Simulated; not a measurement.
# Nb(110) / 4.5 Å / 7 layers W(110) / 4.5 Å / Nb(110): current against voltage, part 2 of 2

Wanted: I(V), the biased transmission and the potential profile of Nb(110) / 4.5 Å / 7 layers W(110) / 4.5 Å / Nb(110).

unnamed code; plane-wave DFT, PBE, PAW files; density and current solved under bias between two reservoirs (Landauer), atoms on ideal sites; PAW set soft_1.

So far. Step 2 (With a voltage probe of 50 meV): The biased cycles converged, and the potential of a lead differs from one period to the next by at most 41 meV, within some hundredths of an eV as wanted.

## Step 3: Coherent transport alone

The probe is taken away, which leaves coherent transport: elastic scattering and the film's resonances stay, the loss of phase and energy in the film goes, and states bound in the film are filled by rule, by the side they lie on.

input.yaml reads:

```yaml
crystal:
  lattice:
    - [1.65315, -2.3379071506, 0.0]
    - [1.65315, 2.3379071506, 0.0]
    - [0.0, 0.0, 82.06056297]
  atoms:
    - { symbol: Nb, position: [0.0, 0.0, 0.0853028513] }
    - { symbol: Nb, position: [0.5, 0.5, 0.1137928722] }
    - { symbol: Nb, position: [0.0, 0.0, 0.142282893] }
    - { symbol: Nb, position: [0.5, 0.5, 0.1707729139] }
    - { symbol: Nb, position: [0.0, 0.0, 0.1992629347] }
    - { symbol: Nb, position: [0.5, 0.5, 0.2277529556] }
    - { symbol: Nb, position: [0.0, 0.0, 0.2562429764] }
    - { symbol: Nb, position: [0.5, 0.5, 0.2847329973] }
    - { symbol: Nb, position: [0.0, 0.0, 0.3132230182] }
    - { symbol: Nb, position: [0.5, 0.5, 0.341713039] }
    - { symbol: Nb, position: [0.0, 0.0, 0.3702030599] }
    - { symbol: W, position: [0.5, 0.5, 0.4250406071] }
    - { symbol: W, position: [0.0, 0.0, 0.4500270714] }
    - { symbol: W, position: [0.5, 0.5, 0.4750135357] }
    - { symbol: W, position: [0.0, 0.0, 0.5] }
    - { symbol: W, position: [0.5, 0.5, 0.5249864643] }
    - { symbol: W, position: [0.0, 0.0, 0.5499729286] }
    - { symbol: W, position: [0.5, 0.5, 0.5749593929] }
    - { symbol: Nb, position: [0.0, 0.0, 0.6297969401] }
    - { symbol: Nb, position: [0.5, 0.5, 0.658286961] }
    - { symbol: Nb, position: [0.0, 0.0, 0.6867769818] }
    - { symbol: Nb, position: [0.5, 0.5, 0.7152670027] }
    - { symbol: Nb, position: [0.0, 0.0, 0.7437570236] }
    - { symbol: Nb, position: [0.5, 0.5, 0.7722470444] }
    - { symbol: Nb, position: [0.0, 0.0, 0.8007370653] }
    - { symbol: Nb, position: [0.5, 0.5, 0.8292270861] }
    - { symbol: Nb, position: [0.0, 0.0, 0.857717107] }
    - { symbol: Nb, position: [0.5, 0.5, 0.8862071278] }
    - { symbol: Nb, position: [0.0, 0.0, 0.9146971487] }
kpoints:
  mp_grid: { grid: [7, 7, 1] }
hamiltonian:
  xc: pbe
  pseudopotentials: { kind: paw, paw: { folder: soft_1 } }
scf:
  occupations: { method: fermi_dirac, width: 0.1 }
  max_iter: 80
output:
  current_voltage:
    leads: [[4, 6], [22, 24]]
    bias: [0.5]
    kmesh: [14, 14]
    de: 0.036
    electrode_ends: [10, 18]
  write_potential: true
  write_density: true
  volumetric_format: npy
```

The run is started by

```
$ dft run input.yaml --threads 4 --pin off --max-ram 15360MiB --backend cpu --events-out ev --progress --plain --runs-dir out
```

Numbers of over 12 decimals in the logs are rounded to 6 here.

The program printed:

```text
[...]
Crystal: 29 atoms, lattice volume = 634.314 Å³
Basis set: ecut = 420 eV, 12433 PW (Γ)
Bands: 231, of which v1, the nominal top of the filled ones, is band 192 counted from 1 (191 counted from 0)
Symmetry: 8 space group operations
[...]
k-points: 16 of 49
[...]
SCF iter   1: F=—  HF=-172863.945818 eV  |F-HF|=—  |Δ(HF+E_count)|=         —  Δρ=7.57e-2  dr2=6.55e2  ethr=3.10e-3  ⟨swp⟩=8.1  Hψ=15495  notcnv=0  defer=3
[...]
SCF iter  13: F=-172845.271356 eV  HF=-172845.271356 eV  |F-HF|=5.76e-8  |Δ(HF+E_count)|=   1.93e-7  Δρ=1.01e-6  dr2=7.30e-8  ethr=2.60e-11  ⟨swp⟩=16.8  Hψ=14314  notcnv=0
SCF 1 converged in 13 iterations: F = -172845.271356 eV  dr2 = 7.30e-8
[...]
bias +0 V, iteration  1: dr2 2.18e-1 eV, mean Fermi level 14.2393 eV
bias +0 V, iteration  2: dr2 4.20e-3 eV, mean Fermi level 14.2388 eV
bias +0 V, iteration  3: dr2 8.21e-4 eV, mean Fermi level 14.2393 eV
bias +0 V, iteration  4: dr2 6.25e-5 eV, mean Fermi level 14.2395 eV
bias +0 V, iteration  5: dr2 5.46e-6 eV, mean Fermi level 14.2396 eV
bias +0 V, iteration  6: dr2 5.19e-7 eV, mean Fermi level 14.2396 eV
bias +0 V, iteration  7: dr2 2.73e-8 eV, mean Fermi level 14.2396 eV
bias +0.5 V, iteration  1: dr2 1.91e3 eV, mean Fermi level 14.2768 eV
bias +0.5 V, iteration  2: dr2 3.71e2 eV, mean Fermi level 14.2479 eV
bias +0.5 V, iteration  3: dr2 2.05e0 eV, mean Fermi level 14.2474 eV
bias +0.5 V, iteration  4: dr2 5.91e-2 eV, mean Fermi level 14.2462 eV
bias +0.5 V, iteration  5: dr2 3.49e-3 eV, mean Fermi level 14.2461 eV
bias +0.5 V, iteration  6: dr2 2.56e-3 eV, mean Fermi level 14.2460 eV
bias +0.5 V, iteration  7: dr2 1.73e-4 eV, mean Fermi level 14.2460 eV
bias +0.5 V, iteration  8: dr2 1.52e-5 eV, mean Fermi level 14.2460 eV
bias +0.5 V, iteration  9: dr2 4.81e-6 eV, mean Fermi level 14.2460 eV
bias +0.5 V, iteration 10: dr2 2.33e-7 eV, mean Fermi level 14.2460 eV
bias +0.5 V, iteration 11: dr2 6.20e-8 eV, mean Fermi level 14.2460 eV
transmission: 365 of 3648 steps passed
transmission: 730 of 3648 steps passed
[...]
transmission: 3648 of 3648 steps passed
[...]
SCF converged after 13 iterations
Free energy (F): -172845.271356 eV
[...]
Internal energy: -172843.994297 eV  (E = F + TS)
E sigma→0 (E₀):  -172844.632826 eV
Entropy (-TS):   -1.277059 eV (-44.037 meV/atom)
Fermi energy:    14.236229 eV
[...]
--- Band table (eV; the first three rows and the last of 16) ---
  k-point 0: bands = [... 188 lower, 14.4227, 14.4250, 14.4346, 14.4346, 14.5412, 14.5425, 14.5646, 14.5646, ... 35 higher]
  k-point 1: bands = [... 188 lower, 14.1411, 14.1420, 14.1678, 14.2234, 14.2244, 14.2368, 14.2962, 14.3024, ... 35 higher]
  k-point 2: bands = [... 188 lower, 13.8818, 13.9488, 13.9489, 14.0318, 14.0320, 14.0491, 14.0493, 14.1279, ... 35 higher]
  k-point 15: bands = [... 188 lower, 15.2305, 15.3289, 15.3423, 15.4152, 15.6827, 15.8982, 15.9064, 15.9104, ... 35 higher]
--- Current–voltage curve ---
[...]
electrodes : end at 30.38 and 51.68 Å
  density    : 389 bands, filled at a thermal energy of 1.000e-1 eV; current at 300 K
[...]
At 0 V the conductance is 1.1498e-5 S, 1.4875e14 S/m².
  At 0.5 V, more electrons lie in bound states, which couple to no lead and are filled by their side, than have moved since 0 V: before a thin film that holds them the field can be low. See output.current_voltage.electrode_ends.
```

The job ended after 24 min (4 threads of Arm Neoverse V1, shared host; peak memory 7.7 GiB; 79 min of CPU time).

Numbers from this step:

* conductance at 0 V: 1.49e14 S/m²
* conductance at 0 V per cell: 0.1484 G₀
* current at 0.5 V: 2.77e-6 A
* voltage drop at 0.5 V: 0.4797 V
* I/V at the lowest positive bias, per cell: 0.07156 G₀

Cell area 7.730 Å². The current through one cell, I by bias:

```
bias (V)  current through one cell, I (μA)
   0.000                                 0
   0.500                              2.77
```

Curves for up to five of the biases; the window between the two Fermi levels is ±V/2. Transmission per spin, zone mean against energy, zero at the mean Fermi level; read off at these points:

```
energy (eV)     0 V   0.5 V
     -0.540       -  0.0330
     -0.468       -  0.0488
     -0.360       -  0.0382
     -0.288  0.0584  0.0563
     -0.216  0.0802  0.0671
     -0.180   0.102  0.0586
     -0.108  0.0894  0.0656
     -0.036   0.148  0.0964
      0.000   0.158   0.103
      0.036   0.147  0.0826
      0.108   0.145  0.0579
      0.216   0.118  0.0611
      0.288   0.109  0.0783
      0.360       -  0.0770
      0.468       -  0.0718
      0.540       -  0.0644
```

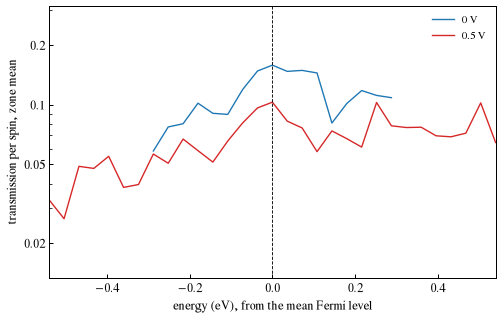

Transmission per spin, zone mean against energy.

The open channels of the leads at 0 V, zone mean by energy, zero at the Fermi level:

```
energy (eV)  channels left  channels right
     -0.288           1.91            1.91
     -0.252           2.14            2.14
     -0.216           2.24            2.24
     -0.180           2.18            2.18
     -0.144           2.16            2.16
     -0.108           2.10            2.10
     -0.072           2.06            2.06
     -0.036           2.02            2.02
      0.000           1.98            1.98
      0.036           1.84            1.84
      0.072           1.80            1.80
      0.108           1.64            1.64
      0.144           1.56            1.56
      0.180           1.49            1.49
      0.216           1.41            1.41
      0.252           1.36            1.36
      0.288           1.32            1.32
```

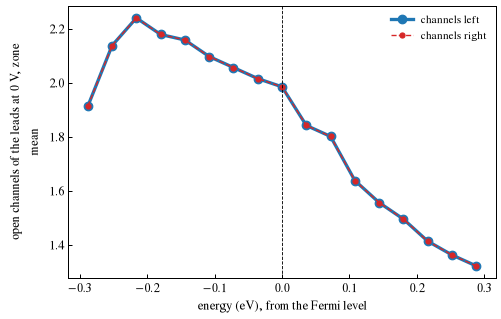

Open channels of the leads at 0 V, zone mean against energy.

Hartree potential energy less that at 0 V, planar mean, 0.5 V against z:

```
z (Å)  Hartree potential energy less that at 0 V, planar mean, 0.5 V (eV)
    0                                                             0.00539
   10                                                               0.256
   20                                                               0.239
   30                                                               0.237
   40                                                             -0.0230
   50                                                              -0.161
   60                                                              -0.232
   70                                                              -0.243
   80                                                              -0.102
```

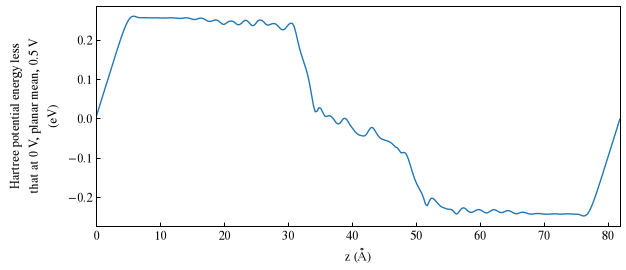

Hartree potential energy less that at 0 V, planar mean, 0.5 V against z.

The conductance at 0 V is 1.5e14 S/m², 0.60 % under the 1.5e14 S/m² of the last finished run.

## Step 4: Results

```yaml
conductance_at_0_v_with_the_probe: 1.5e14 S/m²
current_density_at_0p5_v_with_the_probe: 5.77e13 A/m²
voltage_drop_at_0p5_v_with_the_probe: 0.473 V
```

In words: With the voltage probe the junction passes 5.8e13 A/m² at 0.5 V and has a conductance of 1.5e14 S/m² at 0 V. With 0.15 G0 per surface cell the junction lies between tunnelling and contact. 94.6 % of the bias falls between the cuts in the two leads at 0.5 V, the rest at the reservoirs. The conductance at 0 V is 1.3 times I/V at 0.5 V: with the probe the transmission lists the coherent part alone, so this isn't traced here. On every other k-point the current with the probe differs by up to 20 % (at 0.5 V), so the mesh isn't converged. On every other k-point the current without the probe differs by up to 47 % (at 0.5 V), so the mesh isn't converged. With the voltage probe the current at 0.5 V is 1.61 times that of coherent transport alone; a probe lets electrons enter the film and leave at another wavevector and energy, and it also changes the film's filling under bias. Spin-orbit coupling is left out, which matters for W. W(110) is stretched by 4.5 % in plane to fit Nb(110), at its own atomic volume.

[Logs are printed without paths, hosts, clocks, repeated set-up lines and the standing remarks that a program may print on its own settings, such as how far it seeks lower states.]

[Hosts, paths, dates, database ids (printed as entryN), source tags and the programs' standing remarks are cut or masked in the printed files.]
